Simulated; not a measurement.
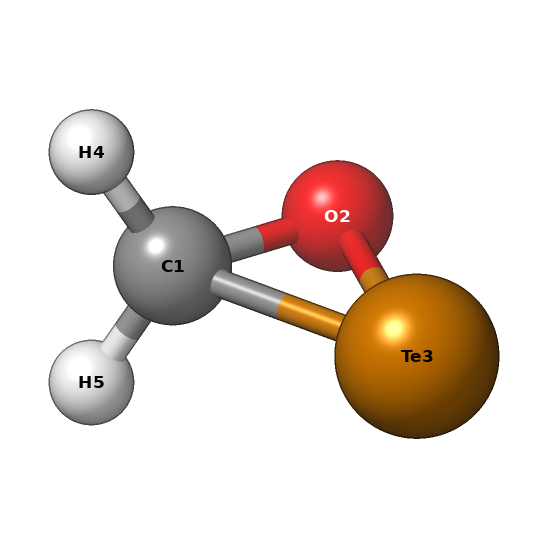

Computed geometry: PBE0-D4/def2-TZVP optimisation. No frequency run is at hand to confirm it as a minimum.

Give the bond lengths.

```json
{"bond": "C1–O2", "length (Å)": "1.352", "order": "single"}
{"bond": "C1–Te3", "length (Å)": "2.136", "order": "single"}
{"bond": "C1–H4", "length (Å)": "1.090", "order": "single"}
{"bond": "C1–H5", "length (Å)": "1.090", "order": "single"}
{"bond": "O2–Te3", "length (Å)": "2.055", "order": "single"}
```

Time and hardware: the PBE0-D4/def2-TZVP relaxation behind this (5 atoms in its input) needed 12 s of wall time on 2 threads of Arm Neoverse V2. The host was shared, so the time is rough. The program was a development build.
